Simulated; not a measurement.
# Molecular dynamics, with input and output: AlNH3F (part 1 of 3)

System: AlNH3F.
Method: RKS B3LYP/def2-SVP.

It belongs to a series of runs on one base structure; here: dynamics from the start. Figures and captions count atoms from 1; the log counts them from 0 in places.

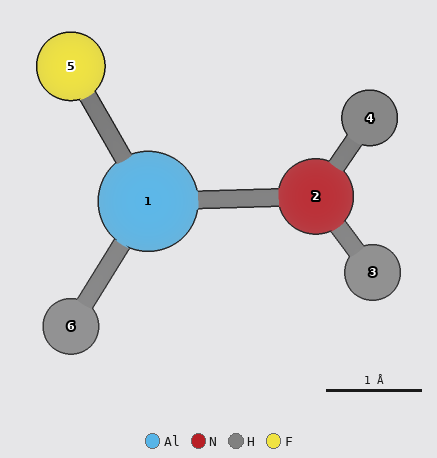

The structure as given in the input (ball-and-stick view, seen at a tilt; atoms are numbered from 1 in the order of the input). Sticks mark near contacts. Bond lengths as drawn: Al–F 1.67 Å, Al–H 1.57 Å, Al–N 1.76 Å and H–N 1.02 Å.

Input file:
```yaml
crystal:
  periodic: [false, false, false]
  atoms:
    - { symbol: Al, position_ang: [-0.019162, -0.004022, 0.060668] }
    - { symbol: "N", position_ang: [0.009857, 9.2e-05, 1.825072] }
    - { symbol: H, position_ang: [-0.813207, -0.070786, 2.416139] }
    - { symbol: H, position_ang: [0.844667, 0.073078, 2.399448] }
    - { symbol: F, position_ang: [1.439387, 0.122698, -0.7415] }
    - { symbol: H, position_ang: [-1.349042, -0.121061, -0.764827] }
basis:
  gaussian: { orbitals: def2-SVP }
hamiltonian:
  xc: b3lyp
md:
  timestep: 0.25
  n_steps: 150
  ensemble: nvt_langevin
  temperature: 400.0
  initial_velocities: maxwell_boltzmann
  seed: 302575
  friction: 0.02
  temperature_schedule:
    - { n_steps: 37, end_temperature: 400.0 }
    - { n_steps: 113, end_temperature: 1200.0 }
```

Run on 1 thread of Arm Neoverse V1, 24 GiB of memory available, shared host.

Launch command:
```bash
dft run input.yaml --threads 1 --pin off --max-ram 2048MiB --backend cpu --events-out ev --progress --plain --runs-dir out
```

The program's output:
```
Engine: dft, aarch64-unknown-linux-gnu
Functional definition: B3LYP
  parameter a0 = 0.2
  parameter ax = 0.72
  parameter ac = 0.81
  exchange = (1 - a0 - ax)*slater_x + ax*b88_x + a0*exact_x
  correlation = (1 - ac)*vwn_rpa_c + ac*lyp_c
625 factors; integrals over basis functions are off by at most 4.7e-4 eV
mean field evaluation 1: about -10842.2649 eV, gradient 6.7e1 eV
mean field evaluation 2: about -10820.9599 eV, gradient 1.1e2 eV
mean field evaluation 4: about -10850.6123 eV, gradient 9.1e0 eV
mean field evaluation 8: about -10850.7412 eV, gradient 1.7e-2 eV
mean field -10850.74119984 eV, -398.7573841976 hartree, gradient 1.9e-5 eV, S^2 0.000000; 0 other end points of the search recorded, 0 dependent functions left out
the calculation of the forces begins
reference -10850.74141962 eV, -398.7573922743 hartree; 16, 16 occupied and 45, 45 virtual orbitals, 625 factors
md step     0: t =     0.00 fs  T =   333.3 K (target 400.0 K)  F+E_penalty+E_count = -10850.74119984 eV  E_kin = 0.258520 eV  (22 SCF iters)
these checks for a lower state are left out or cut short: starts, cluster_reference, orbital_swaps, neighbouring_geometries, increment
625 factors; integrals over basis functions are off by at most 4.7e-4 eV
mean field evaluation 16: about -10850.7417 eV, gradient 5.3e-4 eV
mean field -10850.74001072 eV, -398.7573404981 hartree, gradient 2.5e-5 eV, S^2 0.000000; 0 other end points of the search recorded, 0 dependent functions left out
the calculation of the forces begins
reference -10850.74023079 eV, -398.7573485858 hartree; 16, 16 occupied and 45, 45 virtual orbitals, 625 factors
md step     1: t =     0.25 fs  T =   342.1 K (target 400.0 K)  F+E_penalty+E_count = -10850.74001072 eV  E_kin = 0.265354 eV  (23 SCF iters)
[... from here on the SCF iterations and repeated set-up lines of each step are left out, up to the last step ...]
md step     2: t =     0.50 fs  T =   346.7 K (target 400.0 K)  F+E_penalty+E_count = -10850.73645394 eV  E_kin = 0.268896 eV  (23 SCF iters)
md step     3: t =     0.75 fs  T =   364.3 K (target 400.0 K)  F+E_penalty+E_count = -10850.73076526 eV  E_kin = 0.282530 eV  (23 SCF iters)
md step     4: t =     1.00 fs  T =   342.9 K (target 400.0 K)  F+E_penalty+E_count = -10850.72362927 eV  E_kin = 0.265949 eV  (23 SCF iters)
md step     5: t =     1.25 fs  T =   331.6 K (target 400.0 K)  F+E_penalty+E_count = -10850.71618497 eV  E_kin = 0.257179 eV  (23 SCF iters)
md step     6: t =     1.50 fs  T =   310.6 K (target 400.0 K)  F+E_penalty+E_count = -10850.70905046 eV  E_kin = 0.240885 eV  (23 SCF iters)
md step     7: t =     1.75 fs  T =   312.4 K (target 400.0 K)  F+E_penalty+E_count = -10850.70282337 eV  E_kin = 0.242280 eV  (24 SCF iters)
md step     8: t =     2.00 fs  T =   300.5 K (target 400.0 K)  F+E_penalty+E_count = -10850.69792397 eV  E_kin = 0.233023 eV  (21 SCF iters)
md step     9: t =     2.25 fs  T =   276.3 K (target 400.0 K)  F+E_penalty+E_count = -10850.69421047 eV  E_kin = 0.214303 eV  (21 SCF iters)
md step    10: t =     2.50 fs  T =   284.9 K (target 400.0 K)  F+E_penalty+E_count = -10850.69107068 eV  E_kin = 0.220970 eV  (21 SCF iters)
md step    11: t =     2.75 fs  T =   255.7 K (target 400.0 K)  F+E_penalty+E_count = -10850.68921839 eV  E_kin = 0.198336 eV  (21 SCF iters)
md step    12: t =     3.00 fs  T =   265.6 K (target 400.0 K)  F+E_penalty+E_count = -10850.68848129 eV  E_kin = 0.205962 eV  (21 SCF iters)
md step    13: t =     3.25 fs  T =   247.2 K (target 400.0 K)  F+E_penalty+E_count = -10850.68811532 eV  E_kin = 0.191721 eV  (21 SCF iters)
md step    14: t =     3.50 fs  T =   245.2 K (target 400.0 K)  F+E_penalty+E_count = -10850.68874727 eV  E_kin = 0.190177 eV  (21 SCF iters)
md step    15: t =     3.75 fs  T =   267.1 K (target 400.0 K)  F+E_penalty+E_count = -10850.68978595 eV  E_kin = 0.207186 eV  (23 SCF iters)
md step    16: t =     4.00 fs  T =   288.3 K (target 400.0 K)  F+E_penalty+E_count = -10850.69024312 eV  E_kin = 0.223620 eV  (23 SCF iters)
md step    17: t =     4.25 fs  T =   278.0 K (target 400.0 K)  F+E_penalty+E_count = -10850.68994535 eV  E_kin = 0.215582 eV  (23 SCF iters)
md step    18: t =     4.50 fs  T =   268.8 K (target 400.0 K)  F+E_penalty+E_count = -10850.68893353 eV  E_kin = 0.208483 eV  (23 SCF iters)
md step    19: t =     4.75 fs  T =   280.4 K (target 400.0 K)  F+E_penalty+E_count = -10850.68717655 eV  E_kin = 0.217485 eV  (23 SCF iters)
md step    20: t =     5.00 fs  T =   280.2 K (target 400.0 K)  F+E_penalty+E_count = -10850.68480932 eV  E_kin = 0.217296 eV  (23 SCF iters)
md step    21: t =     5.25 fs  T =   274.3 K (target 400.0 K)  F+E_penalty+E_count = -10850.68186040 eV  E_kin = 0.212742 eV  (23 SCF iters)
md step    22: t =     5.50 fs  T =   274.5 K (target 400.0 K)  F+E_penalty+E_count = -10850.67783434 eV  E_kin = 0.212911 eV  (23 SCF iters)
md step    23: t =     5.75 fs  T =   243.7 K (target 400.0 K)  F+E_penalty+E_count = -10850.67295829 eV  E_kin = 0.189014 eV  (23 SCF iters)
md step    24: t =     6.00 fs  T =   240.6 K (target 400.0 K)  F+E_penalty+E_count = -10850.66765382 eV  E_kin = 0.186607 eV  (21 SCF iters)
md step    25: t =     6.25 fs  T =   247.4 K (target 400.0 K)  F+E_penalty+E_count = -10850.66201024 eV  E_kin = 0.191893 eV  (21 SCF iters)
md step    26: t =     6.50 fs  T =   214.0 K (target 400.0 K)  F+E_penalty+E_count = -10850.65621222 eV  E_kin = 0.165989 eV  (20 SCF iters)
md step    27: t =     6.75 fs  T =   201.3 K (target 400.0 K)  F+E_penalty+E_count = -10850.65037026 eV  E_kin = 0.156094 eV  (21 SCF iters)
md step    28: t =     7.00 fs  T =   209.2 K (target 400.0 K)  F+E_penalty+E_count = -10850.64444836 eV  E_kin = 0.162261 eV  (20 SCF iters)
md step    29: t =     7.25 fs  T =   191.2 K (target 400.0 K)  F+E_penalty+E_count = -10850.63936069 eV  E_kin = 0.148262 eV  (20 SCF iters)
md step    30: t =     7.50 fs  T =   197.6 K (target 400.0 K)  F+E_penalty+E_count = -10850.63564271 eV  E_kin = 0.153225 eV  (21 SCF iters)
md step    31: t =     7.75 fs  T =   203.5 K (target 400.0 K)  F+E_penalty+E_count = -10850.63267024 eV  E_kin = 0.157846 eV  (21 SCF iters)
md step    32: t =     8.00 fs  T =   199.8 K (target 400.0 K)  F+E_penalty+E_count = -10850.62965419 eV  E_kin = 0.154990 eV  (21 SCF iters)
md step    33: t =     8.25 fs  T =   188.4 K (target 400.0 K)  F+E_penalty+E_count = -10850.62623701 eV  E_kin = 0.146137 eV  (21 SCF iters)
md step    34: t =     8.50 fs  T =   176.7 K (target 400.0 K)  F+E_penalty+E_count = -10850.62269596 eV  E_kin = 0.137056 eV  (21 SCF iters)
md step    35: t =     8.75 fs  T =   178.5 K (target 400.0 K)  F+E_penalty+E_count = -10850.61927310 eV  E_kin = 0.138451 eV  (21 SCF iters)
md step    36: t =     9.00 fs  T =   190.2 K (target 400.0 K)  F+E_penalty+E_count = -10850.61649511 eV  E_kin = 0.147489 eV  (21 SCF iters)
md step    37: t =     9.25 fs  T =   200.0 K (target 400.0 K)  F+E_penalty+E_count = -10850.61451315 eV  E_kin = 0.155081 eV  (21 SCF iters)
md step    38: t =     9.50 fs  T =   210.3 K (target 403.5 K)  F+E_penalty+E_count = -10850.61270179 eV  E_kin = 0.163096 eV  (23 SCF iters)
md step    39: t =     9.75 fs  T =   216.4 K (target 410.6 K)  F+E_penalty+E_count = -10850.61037076 eV  E_kin = 0.167815 eV  (23 SCF iters)
md step    40: t =    10.00 fs  T =   207.0 K (target 417.7 K)  F+E_penalty+E_count = -10850.60774400 eV  E_kin = 0.160509 eV  (21 SCF iters)
md step    41: t =    10.25 fs  T =   225.9 K (target 424.8 K)  F+E_penalty+E_count = -10850.60474638 eV  E_kin = 0.175168 eV  (23 SCF iters)
md step    42: t =    10.50 fs  T =   212.5 K (target 431.9 K)  F+E_penalty+E_count = -10850.60132653 eV  E_kin = 0.164819 eV  (21 SCF iters)
md step    43: t =    10.75 fs  T =   220.4 K (target 438.9 K)  F+E_penalty+E_count = -10850.59751195 eV  E_kin = 0.170935 eV  (21 SCF iters)
md step    44: t =    11.00 fs  T =   188.0 K (target 446.0 K)  F+E_penalty+E_count = -10850.59349044 eV  E_kin = 0.145824 eV  (20 SCF iters)
md step    45: t =    11.25 fs  T =   184.2 K (target 453.1 K)  F+E_penalty+E_count = -10850.58969509 eV  E_kin = 0.142889 eV  (20 SCF iters)
md step    46: t =    11.50 fs  T =   183.3 K (target 460.2 K)  F+E_penalty+E_count = -10850.58653858 eV  E_kin = 0.142183 eV  (20 SCF iters)
md step    47: t =    11.75 fs  T =   211.4 K (target 467.3 K)  F+E_penalty+E_count = -10850.58393169 eV  E_kin = 0.163953 eV  (20 SCF iters)
md step    48: t =    12.00 fs  T =   210.0 K (target 474.3 K)  F+E_penalty+E_count = -10850.58128658 eV  E_kin = 0.162856 eV  (22 SCF iters)
md step    49: t =    12.25 fs  T =   228.0 K (target 481.4 K)  F+E_penalty+E_count = -10850.57879502 eV  E_kin = 0.176815 eV  (22 SCF iters)
md step    50: t =    12.50 fs  T =   210.5 K (target 488.5 K)  F+E_penalty+E_count = -10850.57645624 eV  E_kin = 0.163282 eV  (21 SCF iters)
md step    51: t =    12.75 fs  T =   231.1 K (target 495.6 K)  F+E_penalty+E_count = -10850.57517312 eV  E_kin = 0.179217 eV  (20 SCF iters)
md step    52: t =    13.00 fs  T =   227.5 K (target 502.7 K)  F+E_penalty+E_count = -10850.57490167 eV  E_kin = 0.176469 eV  (20 SCF iters)
md step    53: t =    13.25 fs  T =   229.8 K (target 509.7 K)  F+E_penalty+E_count = -10850.57490738 eV  E_kin = 0.178197 eV  (20 SCF iters)
md step    54: t =    13.50 fs  T =   239.6 K (target 516.8 K)  F+E_penalty+E_count = -10850.57498369 eV  E_kin = 0.185789 eV  (21 SCF iters)
md step    55: t =    13.75 fs  T =   235.2 K (target 523.9 K)  F+E_penalty+E_count = -10850.57462249 eV  E_kin = 0.182405 eV  (21 SCF iters)
md step    56: t =    14.00 fs  T =   265.5 K (target 531.0 K)  F+E_penalty+E_count = -10850.57376103 eV  E_kin = 0.205926 eV  (21 SCF iters)
md step    57: t =    14.25 fs  T =   268.4 K (target 538.1 K)  F+E_penalty+E_count = -10850.57206052 eV  E_kin = 0.208124 eV  (23 SCF iters)
md step    58: t =    14.50 fs  T =   302.4 K (target 545.1 K)  F+E_penalty+E_count = -10850.56904118 eV  E_kin = 0.234542 eV  (23 SCF iters)
md step    59: t =    14.75 fs  T =   302.8 K (target 552.2 K)  F+E_penalty+E_count = -10850.56411370 eV  E_kin = 0.234838 eV  (23 SCF iters)
md step    60: t =    15.00 fs  T =   285.5 K (target 559.3 K)  F+E_penalty+E_count = -10850.55797830 eV  E_kin = 0.221389 eV  (23 SCF iters)
md step    61: t =    15.25 fs  T =   250.1 K (target 566.4 K)  F+E_penalty+E_count = -10850.55127341 eV  E_kin = 0.193939 eV  (23 SCF iters)
md step    62: t =    15.50 fs  T =   266.1 K (target 573.5 K)  F+E_penalty+E_count = -10850.54512285 eV  E_kin = 0.206373 eV  (20 SCF iters)
md step    63: t =    15.75 fs  T =   258.7 K (target 580.5 K)  F+E_penalty+E_count = -10850.54010566 eV  E_kin = 0.200658 eV  (23 SCF iters)
md step    64: t =    16.00 fs  T =   262.2 K (target 587.6 K)  F+E_penalty+E_count = -10850.53508181 eV  E_kin = 0.203368 eV  (21 SCF iters)
md step    65: t =    16.25 fs  T =   277.5 K (target 594.7 K)  F+E_penalty+E_count = -10850.52995578 eV  E_kin = 0.215181 eV  (23 SCF iters)
md step    66: t =    16.50 fs  T =   293.4 K (target 601.8 K)  F+E_penalty+E_count = -10850.52405060 eV  E_kin = 0.227529 eV  (23 SCF iters)
md step    67: t =    16.75 fs  T =   282.1 K (target 608.8 K)  F+E_penalty+E_count = -10850.51782012 eV  E_kin = 0.218768 eV  (23 SCF iters)
md step    68: t =    17.00 fs  T =   291.9 K (target 615.9 K)  F+E_penalty+E_count = -10850.51338851 eV  E_kin = 0.226419 eV  (23 SCF iters)
md step    69: t =    17.25 fs  T =   342.8 K (target 623.0 K)  F+E_penalty+E_count = -10850.50984953 eV  E_kin = 0.265824 eV  (23 SCF iters)
md step    70: t =    17.50 fs  T =   345.6 K (target 630.1 K)  F+E_penalty+E_count = -10850.50778461 eV  E_kin = 0.268050 eV  (23 SCF iters)
md step    71: t =    17.75 fs  T =   341.6 K (target 637.2 K)  F+E_penalty+E_count = -10850.50830948 eV  E_kin = 0.264966 eV  (23 SCF iters)
md step    72: t =    18.00 fs  T =   311.8 K (target 644.2 K)  F+E_penalty+E_count = -10850.50980070 eV  E_kin = 0.241857 eV  (21 SCF iters)
md step    73: t =    18.25 fs  T =   328.6 K (target 651.3 K)  F+E_penalty+E_count = -10850.51230032 eV  E_kin = 0.254812 eV  (21 SCF iters)
md step    74: t =    18.50 fs  T =   330.8 K (target 658.4 K)  F+E_penalty+E_count = -10850.51845356 eV  E_kin = 0.256583 eV  (21 SCF iters)
md step    75: t =    18.75 fs  T =   311.5 K (target 665.5 K)  F+E_penalty+E_count = -10850.52741379 eV  E_kin = 0.241573 eV  (21 SCF iters)
md step    76: t =    19.00 fs  T =   319.4 K (target 672.6 K)  F+E_penalty+E_count = -10850.53752844 eV  E_kin = 0.247683 eV  (21 SCF iters)
md step    77: t =    19.25 fs  T =   296.0 K (target 679.6 K)  F+E_penalty+E_count = -10850.54818282 eV  E_kin = 0.229539 eV  (21 SCF iters)
md step    78: t =    19.50 fs  T =   313.6 K (target 686.7 K)  F+E_penalty+E_count = -10850.55954743 eV  E_kin = 0.243232 eV  (23 SCF iters)
md step    79: t =    19.75 fs  T =   305.6 K (target 693.8 K)  F+E_penalty+E_count = -10850.57201325 eV  E_kin = 0.236992 eV  (23 SCF iters)
md step    80: t =    20.00 fs  T =   304.8 K (target 700.9 K)  F+E_penalty+E_count = -10850.58453878 eV  E_kin = 0.236365 eV  (23 SCF iters)
md step    81: t =    20.25 fs  T =   318.8 K (target 708.0 K)  F+E_penalty+E_count = -10850.59543202 eV  E_kin = 0.247213 eV  (23 SCF iters)
md step    82: t =    20.50 fs  T =   318.1 K (target 715.0 K)  F+E_penalty+E_count = -10850.60444454 eV  E_kin = 0.246743 eV  (23 SCF iters)
md step    83: t =    20.75 fs  T =   346.6 K (target 722.1 K)  F+E_penalty+E_count = -10850.61216094 eV  E_kin = 0.268807 eV  (23 SCF iters)
md step    84: t =    21.00 fs  T =   317.5 K (target 729.2 K)  F+E_penalty+E_count = -10850.61793505 eV  E_kin = 0.246264 eV  (23 SCF iters)
md step    85: t =    21.25 fs  T =   325.0 K (target 736.3 K)  F+E_penalty+E_count = -10850.62250033 eV  E_kin = 0.252091 eV  (23 SCF iters)
md step    86: t =    21.50 fs  T =   361.6 K (target 743.4 K)  F+E_penalty+E_count = -10850.62639955 eV  E_kin = 0.280467 eV  (23 SCF iters)
md step    87: t =    21.75 fs  T =   381.1 K (target 750.4 K)  F+E_penalty+E_count = -10850.62824860 eV  E_kin = 0.295557 eV  (23 SCF iters)
md step    88: t =    22.00 fs  T =   362.7 K (target 757.5 K)  F+E_penalty+E_count = -10850.62741370 eV  E_kin = 0.281303 eV  (23 SCF iters)
md step    89: t =    22.25 fs  T =   375.8 K (target 764.6 K)  F+E_penalty+E_count = -10850.62488395 eV  E_kin = 0.291461 eV  (23 SCF iters)
md step    90: t =    22.50 fs  T =   353.6 K (target 771.7 K)  F+E_penalty+E_count = -10850.62145131 eV  E_kin = 0.274262 eV  (23 SCF iters)
md step    91: t =    22.75 fs  T =   313.9 K (target 778.8 K)  F+E_penalty+E_count = -10850.61731268 eV  E_kin = 0.243419 eV  (23 SCF iters)
md step    92: t =    23.00 fs  T =   294.2 K (target 785.8 K)  F+E_penalty+E_count = -10850.61343522 eV  E_kin = 0.228187 eV  (23 SCF iters)
md step    93: t =    23.25 fs  T =   275.6 K (target 792.9 K)  F+E_penalty+E_count = -10850.61032512 eV  E_kin = 0.213770 eV  (21 SCF iters)
md step    94: t =    23.50 fs  T =   266.3 K (target 800.0 K)  F+E_penalty+E_count = -10850.60750473 eV  E_kin = 0.206494 eV  (21 SCF iters)
md step    95: t =    23.75 fs  T =   311.9 K (target 807.1 K)  F+E_penalty+E_count = -10850.60558767 eV  E_kin = 0.241915 eV  (22 SCF iters)
md step    96: t =    24.00 fs  T =   306.9 K (target 814.2 K)  F+E_penalty+E_count = -10850.60427979 eV  E_kin = 0.238035 eV  (23 SCF iters)
md step    97: t =    24.25 fs  T =   289.9 K (target 821.2 K)  F+E_penalty+E_count = -10850.60201107 eV  E_kin = 0.224813 eV  (23 SCF iters)
md step    98: t =    24.50 fs  T =   281.1 K (target 828.3 K)  F+E_penalty+E_count = -10850.59912782 eV  E_kin = 0.218048 eV  (23 SCF iters)
md step    99: t =    24.75 fs  T =   317.5 K (target 835.4 K)  F+E_penalty+E_count = -10850.59594697 eV  E_kin = 0.246202 eV  (23 SCF iters)
md step   100: t =    25.00 fs  T =   308.2 K (target 842.5 K)  F+E_penalty+E_count = -10850.59148288 eV  E_kin = 0.239015 eV  (24 SCF iters)
md step   101: t =    25.25 fs  T =   330.9 K (target 849.6 K)  F+E_penalty+E_count = -10850.58551617 eV  E_kin = 0.256642 eV  (23 SCF iters)
md step   102: t =    25.50 fs  T =   315.4 K (target 856.6 K)  F+E_penalty+E_count = -10850.57817828 eV  E_kin = 0.244591 eV  (23 SCF iters)
md step   103: t =    25.75 fs  T =   284.9 K (target 863.7 K)  F+E_penalty+E_count = -10850.57160649 eV  E_kin = 0.220968 eV  (23 SCF iters)
md step   104: t =    26.00 fs  T =   266.3 K (target 870.8 K)  F+E_penalty+E_count = -10850.56752330 eV  E_kin = 0.206502 eV  (24 SCF iters)
md step   105: t =    26.25 fs  T =   249.4 K (target 877.9 K)  F+E_penalty+E_count = -10850.56524205 eV  E_kin = 0.193411 eV  (23 SCF iters)
md step   106: t =    26.50 fs  T =   266.5 K (target 885.0 K)  F+E_penalty+E_count = -10850.56373455 eV  E_kin = 0.206688 eV  (21 SCF iters)
md step   107: t =    26.75 fs  T =   259.7 K (target 892.0 K)  F+E_penalty+E_count = -10850.56405327 eV  E_kin = 0.201382 eV  (22 SCF iters)
md step   108: t =    27.00 fs  T =   295.5 K (target 899.1 K)  F+E_penalty+E_count = -10850.56787993 eV  E_kin = 0.229179 eV  (21 SCF iters)
md step   109: t =    27.25 fs  T =   343.1 K (target 906.2 K)  F+E_penalty+E_count = -10850.57535252 eV  E_kin = 0.266125 eV  (24 SCF iters)
md step   110: t =    27.50 fs  T =   364.2 K (target 913.3 K)  F+E_penalty+E_count = -10850.58440800 eV  E_kin = 0.282445 eV  (23 SCF iters)
md step   111: t =    27.75 fs  T =   384.8 K (target 920.4 K)  F+E_penalty+E_count = -10850.59388121 eV  E_kin = 0.298456 eV  (23 SCF iters)
md step   112: t =    28.00 fs  T =   395.6 K (target 927.4 K)  F+E_penalty+E_count = -10850.60459864 eV  E_kin = 0.306836 eV  (23 SCF iters)
md step   113: t =    28.25 fs  T =   400.0 K (target 934.5 K)  F+E_penalty+E_count = -10850.61606139 eV  E_kin = 0.310221 eV  (23 SCF iters)
md step   114: t =    28.50 fs  T =   397.9 K (target 941.6 K)  F+E_penalty+E_count = -10850.62652612 eV  E_kin = 0.308561 eV  (23 SCF iters)
md step   115: t =    28.75 fs  T =   434.6 K (target 948.7 K)  F+E_penalty+E_count = -10850.63558060 eV  E_kin = 0.337027 eV  (23 SCF iters)
md step   116: t =    29.00 fs  T =   399.7 K (target 955.8 K)  F+E_penalty+E_count = -10850.64296753 eV  E_kin = 0.309994 eV  (23 SCF iters)
md step   117: t =    29.25 fs  T =   482.2 K (target 962.8 K)  F+E_penalty+E_count = -10850.64842288 eV  E_kin = 0.373948 eV  (23 SCF iters)
md step   118: t =    29.50 fs  T =   419.8 K (target 969.9 K)  F+E_penalty+E_count = -10850.65128731 eV  E_kin = 0.325557 eV  (23 SCF iters)
md step   119: t =    29.75 fs  T =   500.3 K (target 977.0 K)  F+E_penalty+E_count = -10850.65127862 eV  E_kin = 0.388029 eV  (23 SCF iters)
md step   120: t =    30.00 fs  T =   508.3 K (target 984.1 K)  F+E_penalty+E_count = -10850.64767766 eV  E_kin = 0.394183 eV  (23 SCF iters)
md step   121: t =    30.25 fs  T =   538.2 K (target 991.2 K)  F+E_penalty+E_count = -10850.64106699 eV  E_kin = 0.417424 eV  (23 SCF iters)
md step   122: t =    30.50 fs  T =   555.8 K (target 998.2 K)  F+E_penalty+E_count = -10850.63367434 eV  E_kin = 0.431056 eV  (23 SCF iters)
md step   123: t =    30.75 fs  T =   577.1 K (target 1005.3 K)  F+E_penalty+E_count = -10850.62598643 eV  E_kin = 0.447593 eV  (23 SCF iters)
md step   124: t =    31.00 fs  T =   556.3 K (target 1012.4 K)  F+E_penalty+E_count = -10850.61820411 eV  E_kin = 0.431475 eV  (23 SCF iters)
md step   125: t =    31.25 fs  T =   555.1 K (target 1019.5 K)  F+E_penalty+E_count = -10850.61223109 eV  E_kin = 0.430524 eV  (23 SCF iters)
md step   126: t =    31.50 fs  T =   530.9 K (target 1026.5 K)  F+E_penalty+E_count = -10850.60740587 eV  E_kin = 0.411727 eV  (23 SCF iters)
md step   127: t =    31.75 fs  T =   579.6 K (target 1033.6 K)  F+E_penalty+E_count = -10850.60487113 eV  E_kin = 0.449512 eV  (23 SCF iters)
md step   128: t =    32.00 fs  T =   536.2 K (target 1040.7 K)  F+E_penalty+E_count = -10850.60404758 eV  E_kin = 0.415844 eV  (23 SCF iters)
md step   129: t =    32.25 fs  T =   525.6 K (target 1047.8 K)  F+E_penalty+E_count = -10850.60404783 eV  E_kin = 0.407612 eV  (23 SCF iters)
md step   130: t =    32.50 fs  T =   556.1 K (target 1054.9 K)  F+E_penalty+E_count = -10850.60591613 eV  E_kin = 0.431261 eV  (23 SCF iters)
md step   131: t =    32.75 fs  T =   569.4 K (target 1061.9 K)  F+E_penalty+E_count = -10850.60721796 eV  E_kin = 0.441575 eV  (23 SCF iters)
```

Cost: the B3LYP/def2-SVP dynamics run behind this (6 atoms in its input) took 3.3 min of wall time on one thread of Arm Neoverse V1. The machine was shared, so the time is rough. The program was a development build.
